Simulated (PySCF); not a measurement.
# F4O2Si2: what the fields show

```xyz
8

Si   -0.3414   -0.8890   -0.7109
F    -1.8141   -1.1238   -1.2564
F     0.5610   -2.0618   -1.2860
O     0.2615    0.6517   -0.9660
Si    0.3748    0.8682    0.6898
F    -0.5207    2.0447    1.2691
F     1.8504    1.0952    1.2311
O    -0.2333   -0.6708    0.9455
```

Geometry: PBE0-D3(BJ)/def2-SVP.

The calculation used PBE0/pcSseg-1, SCF density, gas phase, non-relativistic (PySCF).

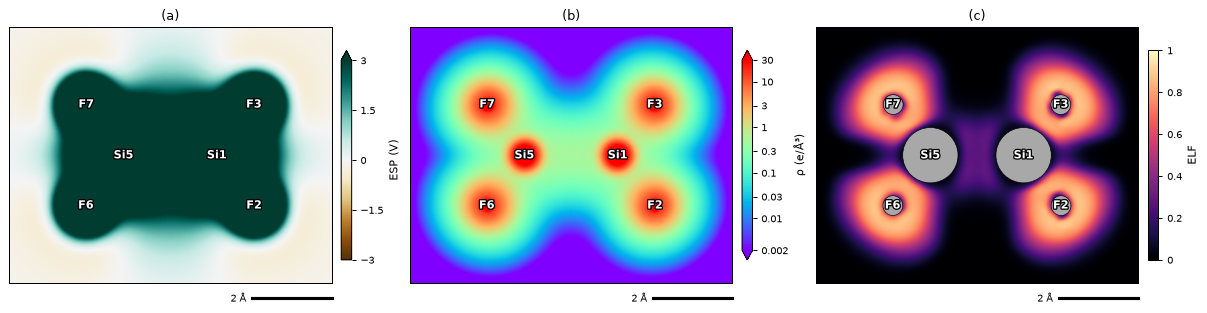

Figure 1. (a) molecular electrostatic potential; (b) total electron density; (c) ELF on the plane of atoms Si1, Si5 and F7. Grey discs cover the atomic cores in the ELF map.

Question: What do the fields say about this system?

Answer: The plane passes through Si and F nuclei. Si–F (1.59 Å): the density is about 1.1 e/Å³ at the midpoint; the ELF peaks at about 0.80 in the valence shell of F, 0.6 Å from its nucleus, and is about 0.55 at the midpoint. Si–Si (2.36 Å): ρ at the midpoint is about 0.51 e/Å³; the ELF is about 0.25 at the midpoint. The ELF also peaks beside F2, F6, F7 and F3, away from the bonds: lone-pair regions. In this plane, outside the dense part of the molecule, the potential is most negative (−0.4 V) near F2, F3, F6 and F7.

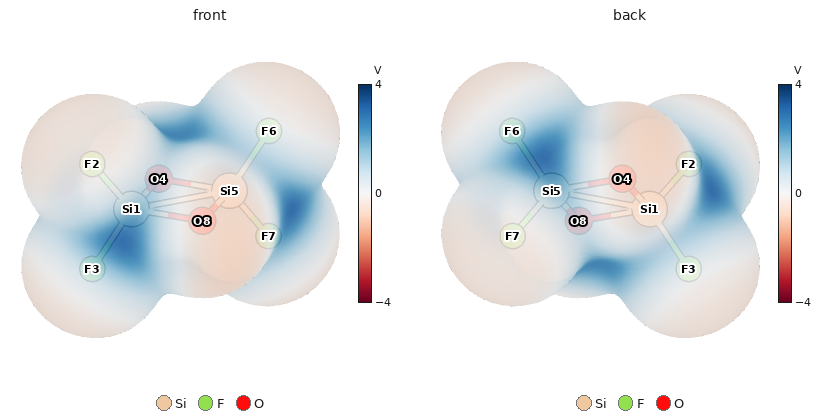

Figure 2. The molecular electrostatic potential painted on the density surface at 0.002 e/bohr³, seen from the front and from behind; the colour scale runs from red (negative) to blue (positive).

Question: Describe the electrostatic potential map.

Answer: The most negative region (about −0.8 V, or −18 kcal/mol for a unit charge) lies over O4 and O8, the most positive (about +3.1 V, or +71 kcal/mol for a unit charge) over Si1 and Si5.

Question: How polar is the molecule by this calculation?

Answer: Its dipole moment is zero.

The PBE0/pcSseg-1 NMR shielding run behind this (8 atoms in its input) took 17 s on one thread of Arm Neoverse V2, with a peak memory of 0.86 GiB. The host was shared with other jobs, which can slow a run.
